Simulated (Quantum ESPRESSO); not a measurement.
# Which band structure is which?

MgS and BaS in single layers of one structure, both computed with PBE in Quantum ESPRESSO. They differ in one element alone, Mg and Ba, which stand in one column of the periodic table. Each panel has its zero at its own valence-band top.

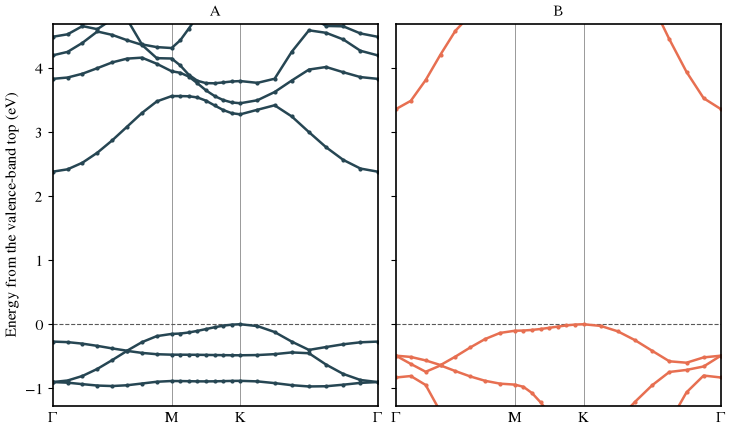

**Which panel shows which compound? The gap falls down the column in these runs.**

A is BaS and B is MgS.

```
compound  a (Å)  gap on the path (eV)      kind  valence top  conduction bottom
     MgS   4.10                  3.36  indirect            K                  Γ
     BaS   5.13                  2.38  indirect            K                  Γ
```

Both gaps are indirect on this path. Spin–orbit coupling is left out, which matters most for the heaviest of them.

Wall times in the study that this comes from, which may hold more runs than are used here (Quantum ESPRESSO's pw.x, PBE, 2 atoms), on shared hosts:

| run | formula | k-mesh | cutoff | hardware | wall time |
| --- | --- | --- | --- | --- | --- |
| SCF | MgS | 9×9×1 | 76 Ry | 4 MPI ranks of Arm Neoverse N1 | 22 s |
| bands at fixed density | MgS | – | 76 Ry | 4 MPI ranks of Arm Neoverse N1 | 20 s |
| SCF | BaS | 9×9×1 | 40 Ry | 4 MPI ranks of Arm Neoverse V1 | 8.7 s |
| bands at fixed density | BaS | – | 40 Ry | 4 MPI ranks of Arm Neoverse V1 | 7.8 s |

Each time is that of one step. Some steps read the files of earlier runs, which need not all be listed here.

[This study's Quantum ESPRESSO runs used version 7.5.]
